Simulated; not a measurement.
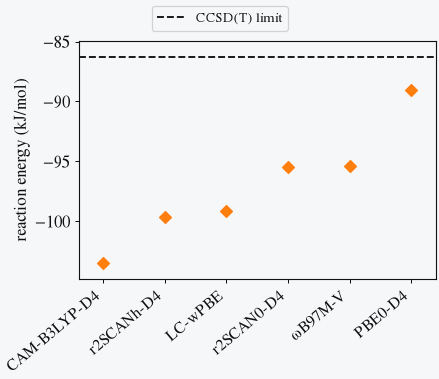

Electronic reaction energy of C₂H₈OSn ([CH3][SnH]([CH3])[OH]) + HF (F) → CH₅FOSn ([CH3][SnH]([OH])[F]) + CH₄ (C) (SMILES in brackets) at several levels (functionals in def2-TZVPP unless a basis is named), isolated molecules at PBE0-D4 triple-zeta geometries, minima by their frequencies, no zero-point or thermal terms. The line is frozen-core CCSD(T) at the basis limit (MP2 extrapolated from triple and quadruple zeta, plus CCSD(T) less MP2 in a smaller set). No dispersion term is added to LC-wPBE. Core potentials past Kr.

What range do the values span, the line included?

From −103.5 kJ/mol (CAM-B3LYP-D4) to −86.3 kJ/mol (CCSD(T) limit).

What do zero-point energy and temperature add?

Zero-point change 4.1 kJ/mol; at 298.15 K and 1 bar the CCSD(T) limit plus thermal terms gives an enthalpy of reaction of −84.0 and a free energy of −80.5 kJ/mol (harmonic PBE0-D4 modes, ideal gas).

Caveats: outer-core shells are correlated without core-valence functions, which makes the correlated values less sure; spin-orbit coupling is left out, and with Sn it can shift these values.
